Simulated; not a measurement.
## Charge state +2 of H_N in GaN (F-43m)

Wanted: the geometry of H_N at charge +2 in GaN (F-43m), and the states that it brings. We take a cell of 54 host atoms with 1 N taken out and 1 H put in.

Main program and level: unnamed code; plane-wave PAW DFT, r2SCAN; relaxation of all atoms of a supercell at fixed charge in a uniform background; PAW set soft_1.

### Step 1. The structure

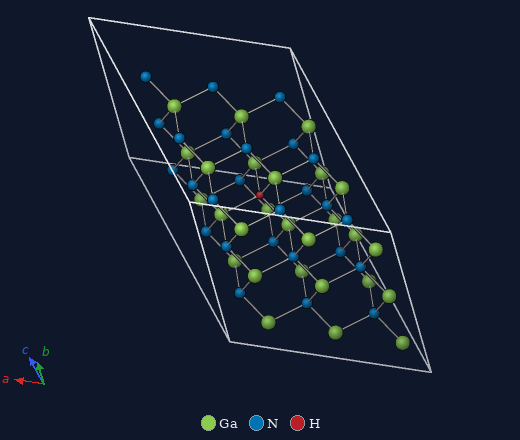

The cell as given, from a free direction (gallium green, nitrogen blue, hydrogen red).

The cell holds 54 atoms: 27 Ga, 26 N and 1 H. Cell: a = 9.542 Å, b = 9.542 Å, c = 9.542 Å, α = 60.0°, β = 60.0°, γ = 60.0°. It derives from GaN (space group F-43m). Nearest the centre at fractional (0.417, 0.417, 0.417): H28 at 0.00 Å, Ga29 at 1.95 Å, Ga45 at 1.95 Å, Ga33 at 1.95 Å, Ga27 at 1.95 Å, N46 at 3.18 Å, N34 at 3.18 Å, N16 at 3.18 Å. The cell carries charge +2.

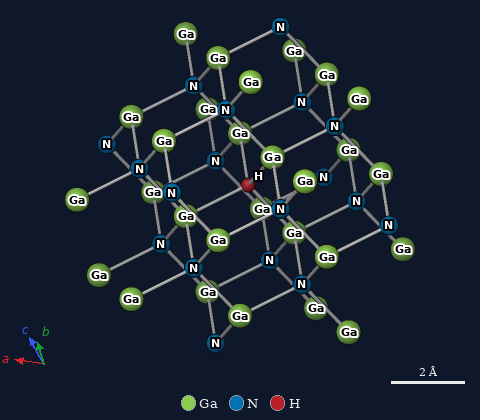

The atoms within 5 Å of the centre.

Coordinates:

```xyz
54
Lattice="0.0000 6.7473 6.7473 6.7473 0.0000 6.7473 6.7473 6.7473 0.0000" Properties=species:S:1:pos:R:3 pbc="T T T"
Ga    0.0000    0.0000    0.0000
N     1.1245    1.1245    1.1245
Ga    2.2491    2.2491    0.0000
N     3.3736    3.3736    1.1245
Ga    4.4982    4.4982    0.0000
N     5.6227    5.6227    1.1245
Ga    2.2491    0.0000    2.2491
N     3.3736    1.1245    3.3736
Ga    4.4982    2.2491    2.2491
N     5.6227    3.3736    3.3736
Ga    6.7473    4.4982    2.2491
N     7.8718    5.6227    3.3736
Ga    4.4982    0.0000    4.4982
N     5.6227    1.1245    5.6227
Ga    6.7473    2.2491    4.4982
N     7.8718    3.3736    5.6227
Ga    8.9964    4.4982    4.4982
N    10.1209    5.6227    5.6227
Ga    0.0000    2.2491    2.2491
N     1.1245    3.3736    3.3736
Ga    2.2491    4.4982    2.2491
N     3.3736    5.6227    3.3736
Ga    4.4982    6.7473    2.2491
N     5.6227    7.8718    3.3736
Ga    2.2491    2.2491    4.4982
N     3.3736    3.3736    5.6227
Ga    4.4982    4.4982    4.4982
H     5.6227    5.6227    5.6227
Ga    6.7473    6.7473    4.4982
N     7.8718    7.8718    5.6227
Ga    4.4982    2.2491    6.7473
N     5.6227    3.3736    7.8718
Ga    6.7473    4.4982    6.7473
N     7.8718    5.6227    7.8718
Ga    8.9964    6.7473    6.7473
N    10.1209    7.8718    7.8718
Ga    0.0000    4.4982    4.4982
N     1.1245    5.6227    5.6227
Ga    2.2491    6.7473    4.4982
N     3.3736    7.8718    5.6227
Ga    4.4982    8.9964    4.4982
N     5.6227   10.1209    5.6227
Ga    2.2491    4.4982    6.7473
N     3.3736    5.6227    7.8718
Ga    4.4982    6.7473    6.7473
N     5.6227    7.8718    7.8718
Ga    6.7473    8.9964    6.7473
N     7.8718   10.1209    7.8718
Ga    4.4982    4.4982    8.9964
N     5.6227    5.6227   10.1209
Ga    6.7473    6.7473    8.9964
N     7.8718    7.8718   10.1209
Ga    8.9964    8.9964    8.9964
N    10.1209   10.1209   10.1209
```

Screening for the image-charge correction: ε∞ = 6.00, ε0 = 10.56, computed on the host (DFPT, PBEsol, on the r2SCAN cell), and a cell off the functional's own equilibrium shifts the ionic part.

The cell's shortest repeat is 9.5 Å.

### Step 2. Relaxation, r2SCAN

Random displacements of about 0.05 Å break the site symmetry at the start, so that the relaxation can reach a distorted minimum if there is one. Forces are taken on a 2×2×2 shifted mesh. The cell holds 2 electrons fewer than the neutral one, with a uniform background that keeps it neutral on the whole.

Input file qp2.relax/input.yaml:

```yaml
crystal:
  lattice:
    - [0.0, 2.24909694, 2.24909694]
    - [2.24909694, 0.0, 2.24909694]
    - [2.24909694, 2.24909694, 0.0]
  atoms:
    - { symbol: Ga, position: [0.0, 0.0, 0.0] }
    - { symbol: "N", position: [0.25, 0.25, 0.25] }
  supercell: [3, 3, 3]
  defects: [{ substitution: { at: 27, symbol: H } }]
total_charge: 2
basis:
  ecutwfc: 500
  xc_grid: 2
hamiltonian:
  xc: r2scan
  pseudopotentials: { kind: paw, paw: { folder: soft_1 } }
kpoints:
  mp_grid: { grid: [2, 2, 2], shift: [0.5, 0.5, 0.5] }
scf:
  occupations: { method: fixed }
  max_iter: 100
output:
  forces: true
  charged_corrections:
    epsilon: 6.0
    static_epsilon: 10.56
    defect_position: [0.416667, 0.416667, 0.416667]
relax:
  f_tol: 0.02
  max_steps: 60
  random_displacement: { amplitude: 0.05, seed: 7826 }
checkpoint:
  write: "../qp2.relax.run"
  compress: false
  write_wavefunctions: false
  write_every: 100000
```

Command:

```sh
$ dft run input.yaml --threads 8 --pin off --max-ram 18841MiB --backend cpu --events-out ev --progress --plain --runs-dir out
```

Numbers of over 12 decimals in the logs are rounded to 6 here.

What it wrote:

```text
[... repeated set-up lines and file paths are left out, and long positions are rounded to six places ...]
Engine: dft, aarch64-unknown-linux-gnu
Pseudopotentials: kind: paw
Pseudopotential: Ga, paw, valence charge 13, recommended cutoff 500 eV (meta_gga), soft_1/Ga.paw
Pseudopotential: N, paw, valence charge 5, recommended cutoff 500 eV (meta_gga), soft_1/N.paw
Pseudopotential: H, paw, valence charge 1, recommended cutoff 500 eV (meta_gga), soft_1/H.paw
Functional definition: r2SCAN
  parameter k0 = 0.174
  parameter k1 = 0.065
  parameter a1 = 4.9479
  exchange = r2scan_x(k0 = k0, k1 = k1, a1 = a1)
  correlation = r2scan_c
Crystal: 54 atoms, lattice volume = 614.353 Å³
Basis set: ecut = 500 eV, 15593 PW (Γ), exchange–correlation on 144×144×144 points (8 copies of the dense FFT grid, shifted against one another)
Bands: 294, of which v1, the nominal top of the filled ones, is band 240 counted from 1 (239 counted from 0)
Symmetry: 1 space group operations
k-points: 4 of 8 (time reversal used)
Non-local potential: Ga, projectors of the file, l = 0: 2, l = 1: 2, l = 2: 3, l = 3: 1
Non-local potential: N, projectors of the file, l = 0: 2, l = 1: 2, l = 2: 1
Non-local potential: H, projectors of the file, l = 0: 2, l = 1: 1
PAW form: soft (Blöchl's): semilocal exchange-correlation on the pseudo side does not see the compensation charge
PAW frozen core: Ga, regenerated for the run's functional (the file was generated under x = pbe(κ = 0.804, μ = 0.219515), c = pbe(β = 0.066725))
PAW frozen core: N, regenerated for the run's functional (the file was generated under x = pbe(κ = 0.804, μ = 0.219515), c = pbe(β = 0.066725))
PAW one-centre angular grid: Ga, 590 points (default); XC on 160 Gauss nodes
PAW one-centre angular grid: N, 302 points (default); XC on 160 Gauss nodes
PAW one-centre angular grid: H, 302 points (default); XC on 160 Gauss nodes
Initial density: superposition of atomic densities (chi_scale 0.1, normalization cell, long waves kept (reshape's long-wave potential 0.26 eV rms))
Initial wavefunctions: pseudopotential atomic-orbital guess
Functional: x = r2scan, c = r2scan; τ floored in thin density (d = 2e-4 eV/Å³)
SCF iter   1: F=—  HF=-112426.261270 eV  |F-HF|=—  |Δ(HF+E_count)|=         —  Δρ=1.27e-1  dr2=7.38e1  dr2_τ=7.25e0  ethr=3.10e-3  ⟨swp⟩=4.0  Hψ=3075  notcnv=0  defer=196
preconditioner: auto → Resta (q_TF=auto, 2.618 Å⁻¹)  ε∞=4.3  [insulator: Δε(μ)=2.924 eV  Ē_g=18.054 eV  n_scr=168 (ndim 8)  ℏωp=32.8 eV  f_vac=0.000  ε∞_Penn≈4.3]
SCF iter   2: F=—  HF=-112408.869153 eV  |F-HF|=—  |Δ(HF+E_count)|=    1.74e1  Δρ=5.48e-2  dr2=1.01e1  dr2_τ=1.03e0  ethr=3.10e-3  ⟨swp⟩=2.5  Hψ=2263  notcnv=0  defer=207
SCF iter   3: F=—  HF=-112409.148338 eV  |F-HF|=—  |Δ(HF+E_count)|=   2.79e-1  Δρ=1.86e-2  dr2=1.70e0  dr2_τ=1.14e-1  ethr=2.10e-3  ⟨swp⟩=2.0  Hψ=1292  notcnv=0  defer=204
SCF iter   4: F=—  HF=-112408.995542 eV  |F-HF|=—  |Δ(HF+E_count)|=   1.53e-1  Δρ=4.63e-3  dr2=7.83e-2  dr2_τ=3.56e-3  ethr=3.54e-4  ⟨swp⟩=3.0  Hψ=1949  notcnv=0  defer=207
SCF iter   5: F=—  HF=-112409.054022 eV  |F-HF|=—  |Δ(HF+E_count)|=   5.85e-2  Δρ=2.28e-3  dr2=3.25e-2  dr2_τ=3.97e-3  ethr=1.63e-5  ⟨swp⟩=3.0  Hψ=1955  notcnv=0  defer=208
SCF iter   6: F=—  HF=-112409.040555 eV  |F-HF|=—  |Δ(HF+E_count)|=   1.35e-2  Δρ=3.96e-4  dr2=9.41e-4  dr2_τ=3.18e-5  ethr=6.78e-6  ⟨swp⟩=2.0  Hψ=1948  notcnv=0  defer=208
SCF iter   7: F=—  HF=-112409.041138 eV  |F-HF|=—  |Δ(HF+E_count)|=   5.83e-4  Δρ=1.66e-4  dr2=1.29e-4  dr2_τ=1.53e-5  ethr=1.96e-7  ⟨swp⟩=2.0  Hψ=2144  notcnv=0  defer=208
SCF iter   8: F=—  HF=-112409.041162 eV  |F-HF|=—  |Δ(HF+E_count)|=   2.34e-5  Δρ=6.17e-5  dr2=2.15e-5  dr2_τ=1.41e-6  ethr=2.68e-8  ⟨swp⟩=2.0  Hψ=1940  notcnv=0  defer=208
SCF iter   9: F=-112409.041164 eV  HF=-112409.041164 eV  |F-HF|=1.80e-7  |Δ(HF+E_count)|=   2.27e-6  Δρ=1.70e-5  dr2=1.64e-6  dr2_τ=8.31e-8  ethr=2.08e-9  ⟨swp⟩=3.2  Hψ=3113  notcnv=0
SCF 1 converged in 9 iterations: F = -112409.041164 eV  dr2 = 1.64e-6
  greatest PAW one-centre occupation: 0.994 electrons in one spin orbital (limit 2), on the Ga atom at site 44 (counted from 0), in its partial waves of l = 2
relax step   1: F+E_penalty+E_count = -112409.04116385 eV  Δ(F+E_penalty+E_count) = +0.000e0 eV  max|allowed force component| = 2.216e0 eV/Å  Δτ_max = 0.0000 Å  (9 SCF iters, dr2 threshold 1.00e-5 eV, accepted)
[... the SCF cycles and remarks between the steps are left out from here to the last step ...]
relax step   2: F+E_penalty+E_count = -112411.16260654 eV  Δ(F+E_penalty+E_count) = -2.121e0 eV  max|allowed force component| = 1.097e0 eV/Å  Δτ_max = 0.1960 Å  (7 SCF iters, dr2 threshold 1.00e-4 eV, accepted)
relax step   3: F+E_penalty+E_count = -112411.71094627 eV  Δ(F+E_penalty+E_count) = -5.483e-1 eV  max|allowed force component| = 3.111e-1 eV/Å  Δτ_max = 0.0489 Å  (6 SCF iters, dr2 threshold 7.52e-5 eV, accepted)
relax step   4: F+E_penalty+E_count = -112411.74402780 eV  Δ(F+E_penalty+E_count) = -3.308e-2 eV  max|allowed force component| = 9.437e-2 eV/Å  Δτ_max = 0.0686 Å  (6 SCF iters, dr2 threshold 7.78e-6 eV, accepted)
relax step   5: F+E_penalty+E_count = -112411.74925348 eV  Δ(F+E_penalty+E_count) = -5.226e-3 eV  max|allowed force component| = 1.280e-2 eV/Å  Δτ_max = 0.0520 Å  (6 SCF iters, dr2 threshold 7.16e-7 eV, accepted)
iter 1 solved again at ethr=1.22e-10 eV; its pass at ethr=3.10e-3 eV (dr2=5.86e-7 eV) is discarded
SCF iter   1: F=—  HF=-112411.749253 eV  |F-HF|=—  |Δ(HF+E_count)|=         —  Δρ=1.03e-5  dr2=5.86e-7  dr2_τ=3.35e-8  ethr=1.22e-10  ⟨swp⟩=1.0  Hψ=2592  notcnv=0  defer=194
SCF iter   2: F=—  HF=-112411.749254 eV  |F-HF|=—  |Δ(HF+E_count)|=   1.51e-7  Δρ=5.03e-6  dr2=1.51e-7  dr2_τ=8.71e-9  ethr=1.22e-10  ⟨swp⟩=2.0  Hψ=1941  notcnv=0  defer=194
SCF iter   3: F=-112411.749254 eV  HF=-112411.749254 eV  |F-HF|=2.68e-8  |Δ(HF+E_count)|=   1.33e-7  Δρ=2.77e-6  dr2=4.90e-8  dr2_τ=1.43e-9  ethr=2.08e-11  ⟨swp⟩=4.0  Hψ=3173  notcnv=0
SCF 6 converged in 3 iterations: F = -112411.749254 eV  dr2 = 4.90e-8
relax step   6: F+E_penalty+E_count = -112411.74925374 eV  Δ(F+E_penalty+E_count) = -2.615e-7 eV  max|allowed force component| = 1.275e-2 eV/Å  Δτ_max = 0.0000 Å  (3 SCF iters, accepted)
NSCF: frozen V_eff on 4 k-points
the band table was solved once a step of the walk had ended and its energy, with any forces and stress, was formed, with the checks that follow a solve (4496 applications of the Hamiltonian). They found nothing against the state; [...]
iter 1 solved again at ethr=1.02e-11 eV; its pass at ethr=3.10e-3 eV (dr2=4.90e-8 eV) is discarded
SCF iter   1: F=—  HF=-112411.749254 eV  |F-HF|=—  |Δ(HF+E_count)|=         —  Δρ=2.77e-6  dr2=4.90e-8  dr2_τ=1.43e-9  ethr=1.02e-11  ⟨swp⟩=1.0  Hψ=3276  notcnv=0
SCF iter   2: F=-112411.749254 eV  HF=-112411.749254 eV  |F-HF|=1.39e-8  |Δ(HF+E_count)|=   1.98e-8  Δρ=1.84e-6  dr2=2.30e-8  dr2_τ=3.21e-10  ethr=1.02e-11  ⟨swp⟩=3.0  Hψ=3048  notcnv=0
SCF 7 converged in 2 iterations: F = -112411.749254 eV  dr2 = 2.30e-8
NSCF: frozen V_eff on 4 k-points
the band table was solved once a step of the walk had ended and its energy, with any forces and stress, was formed, with the checks that follow a solve (3524 applications of the Hamiltonian). They found nothing against the state; [...]
SCF converged after 2 iterations
Free energy (F): -112411.749254 eV
Harris-Foulkes:  -112411.749254 eV  (|F-HF|=1.39e-8)
Internal energy: -112411.749254 eV  (E = F + TS)
E sigma→0 (E₀):  -112411.749254 eV
Fermi energy:    9.211379 eV
--- Per-component energies (eV) ---
  E_band       = -482.891876
  E_kinetic    = 6348.669736
  E_local      = -38669.642942  (includes V_loc(G=0)·N_el)
  E_nonlocal   = -1472.239050
  E_hartree    = 24482.338533
  E_xc         = -3057.819897
  E_vxc        = -3680.771953  (∫ρ·V_xc dr)
  E_paw        = -57680.948825  (= ΣΔE_a)
  E_vpaw       = -12173.844287  (= ΣTr[D̂ρ^β])
  E_aug_tail   = 0.000416  (compensation charges beyond the density's cutoff)
  E_vtau       = 200.259821  (kinetic-family band-sum trace: ∫τ·v_τ [+ j·A + Jᵃ·Aᵃ] dr)
  E_ewald      = -42343.705776
  E_core_change = -18.401449  (= ΣΔE_core)
  E_smearing   = -0.000000  (= −TS)
  E_closure    = -0.000000  (closes the sum)
  E_deformation_potential = 35.917773  (in the stress; not in F)
  Σ components = -112411.749254   (vs F -112411.749254, Δ=0.00e0)
--- Forces (eV/Å), atoms counted from 1 ---
  atom   1  Ga    -0.00428494    -0.00483798    -0.00042084
  atom   2  N     -0.00100716     0.00373740    -0.00012066
  [... 9 atoms left out ...]
  atom  12  N      0.00274432    -0.00036954    -0.00431916
  [... 3 atoms left out ...]
  atom  16  N      0.00501338    -0.00377600    -0.00175779
  [... 10 atoms left out ...]
  atom  27  Ga    -0.00730963    -0.00230313    -0.00629422
  atom  28  H     -0.00816406    -0.00101287    -0.00633465
  atom  29  Ga     0.00917166     0.00766420    -0.01158148
  atom  30  N      0.00145097     0.00343805     0.00190017
  [... 2 atoms left out ...]
  atom  33  Ga     0.01213957    -0.00866954     0.01273298
  atom  34  N      0.00419383     0.00003507     0.00292840
  [... 10 atoms left out ...]
  atom  45  Ga    -0.00848324     0.01009496     0.00905427
  atom  46  N     -0.00003551     0.00339903     0.00129328
  [... 8 atoms left out ...]
  max |Σ_I F_I| component: 9.19e-4 eV/Å
--- Charged-cell corrections in eV (Makov–Payne, q = +2.000 e, ε = 10.560) ---
  F (periodic)     = -112411.749254  (uncorrected; the corrections below are reported, never added to it)
  E_corr1          = +0.926584  (monopole, q²α_M/2εL)
  F Makov-Payne    = -112410.822670  (F + E_corr1; no measured alignment; for a localised charge, not one spread in a band: unchecked)
  no potential alignment in this run, which stands beside a crystal: run the host's input off dft write-host-input, and read the two finished runs by dft place-levels (neither reads a slab, a wire or a sheet, whose cell leaves a vacuum)
--- Band table (eV) ---
  k-point 0: bands = ["-7.3917", "-6.9687", "-6.8355", "-6.8318", [... 286 left out ...] "18.5429", "18.6694", "18.8908", "19.4064"]
  k-point 1: bands = ["-7.2201", "-7.0766", "-6.9510", "-6.8939", [... 286 left out ...] "18.4454", "18.4501", "18.9759", "19.1128"]
  [... further k-points left out ...]
--- Relaxed structure (6 steps of the walk, 6 accepted, 0 SCFs on fresh bases) ---
  F+E_penalty+E_count = -112411.74925374 eV   max|allowed force component| = 1.275e-2 eV/Å
  atoms:
    - { symbol: Ga, position: [-0.000418, -0.000288, -0.000404] }
    - { symbol: N, position: [0.083187, 0.083349, 0.083183] }
    [... 9 atoms left out ...]
    - { symbol: N, position: [0.083098, 0.417705, 0.748211] }
    [... 3 atoms left out ...]
    - { symbol: N, position: [0.083226, 0.748336, 0.417477] }
    [... 10 atoms left out ...]
    - { symbol: Ga, position: [0.324639, 0.324951, 0.324623] }
    - { symbol: H, position: [0.415943, 0.418826, 0.416579] }
    - { symbol: Ga, position: [0.324872, 0.325175, 0.691718] }
    - { symbol: N, position: [0.417539, 0.417722, 0.748278] }
    [... 2 atoms left out ...]
    - { symbol: Ga, position: [0.325248, 0.690883, 0.325205] }
    - { symbol: N, position: [0.417562, 0.748360, 0.417477] }
    [... 10 atoms left out ...]
    - { symbol: Ga, position: [0.692129, 0.325013, 0.324708] }
    - { symbol: N, position: [0.748337, 0.417708, 0.417503] }
    [... 8 atoms left out ...]
```

Elapsed: 2.3 min, on 8 threads of Arm Neoverse V2, shared host; peak memory 4.8 GiB; 18 min of CPU time.

The steps of the relaxation:

```
step  energy less that of the first step (eV)  largest force component (eV/Å)
   1                                   0.0000                          2.2160
   2                                  -2.1214                          1.0969
   3                                  -2.6698                          0.3111
   4                                  -2.7029                          0.0944
   5                                  -2.7081                          0.0128
   6                                  -2.7081                          0.0128
```

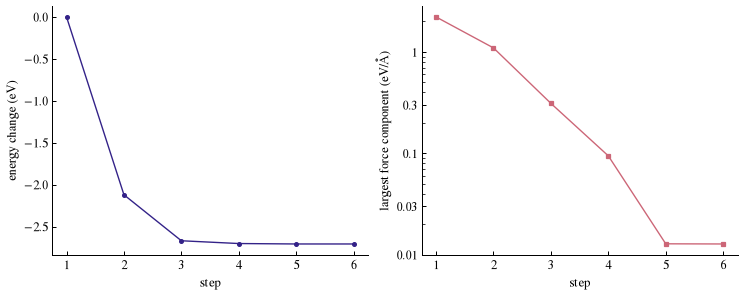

Energy and largest force along the relaxation.

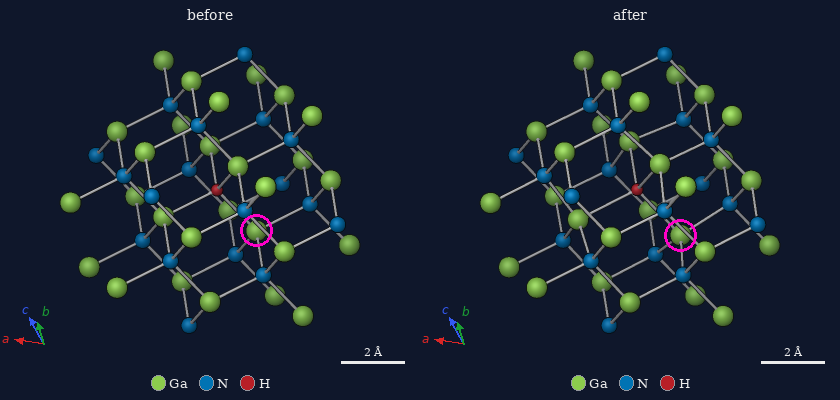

Before and after: the atoms that start within 5 Å of the centre. Ga27, which moves most, is ringed if it is among them.

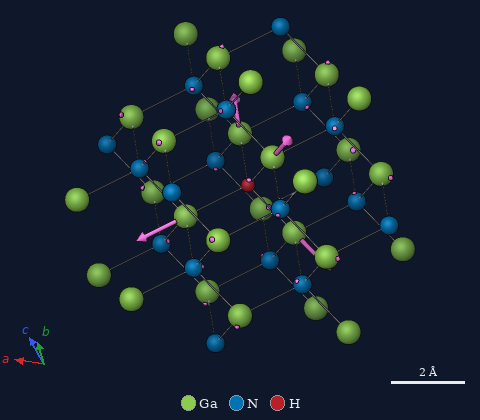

Displacements in the relaxation from the typed sites near the centre, exaggerated; the longest in the cell stands for 0.20 Å.

The atoms that moved most (Å, from the sites as typed, ahead of the random displacement):

```
atom      dx      dy      dz  length
Ga27  -0.115  -0.116  -0.116   0.201
Ga45  -0.114   0.115   0.115   0.199
Ga29   0.114   0.113  -0.113   0.196
Ga33   0.108  -0.108   0.108   0.188
Ga43  -0.021   0.002  -0.002   0.021
Ga11  -0.002   0.002  -0.021   0.021
Ga47  -0.002   0.021  -0.002   0.021
Ga31   0.002  -0.021  -0.002   0.021
```

The largest force component ends at 0.0128 eV/Å, within the tolerance of 0.02 eV/Å. The energy fell by 2.71 eV, counted from the randomly displaced start.

Neighbours of H28 at the end:

```
atom  distance (Å)
Ga33         2.120
Ga29         2.144
Ga45         2.152
Ga27         2.159
 N34         3.157
 N16         3.160
 N32         3.163
 N30         3.167
 N12         3.170
 N46         3.171
 N44         3.177
 N10         3.178
 N26         3.181
 N24         3.183
 N40         3.187
 N22         3.190
```

### Step 3. Summary of results

```
charge                                                                 : +2
total moment                                                           : none, the run has no spin polarisation
energy gained in the first finished relaxation of this state as set up : 2.71 eV, from the randomly displaced start
largest displacement from the ideal sites                              : 0.20 Å
neighbours of H28                                                      : Ga 2.12, Ga 2.14, Ga 2.15, Ga 2.16, N 3.16, N 3.16, N 3.16, N 3.17, N 3.17, N 3.17, N 3.18, N 3.18, N 3.18, N 3.18 Å
move of H28 off its site                                               : 0.02 Å
```

At charge +2 the cell relaxes by 2.71 eV from its start (a figure that depends in part on that start) in its first finished relaxation; after the last one (r2SCAN) atoms stand up to 0.20 Å from the ideal sites. The energy fell by 2.708 eV from the randomly displaced start; against the sites as typed, Ga27 ends farthest off, by 0.20 Å. The character of the states at the filling edge was not obtained, because no run with that analysis finished for this charge. Limits: r2SCAN makes the gap too small and tends to spread out bound carriers.

[Logs are printed without paths, hosts, clocks, repeated set-up lines and the standing remarks that a program may print on its own settings, such as how far it seeks lower states.]

[Hosts, paths, dates, database ids (printed as entryN), source tags and the programs' standing remarks are cut or masked in the printed files.]

[A defect's name tells the site on which it was built; relaxed atoms can leave that site.]

[For some hosts the program warned that the k-mesh of the response run may be too coarse for force constants and the static dielectric constant; such warnings are not shown here.]
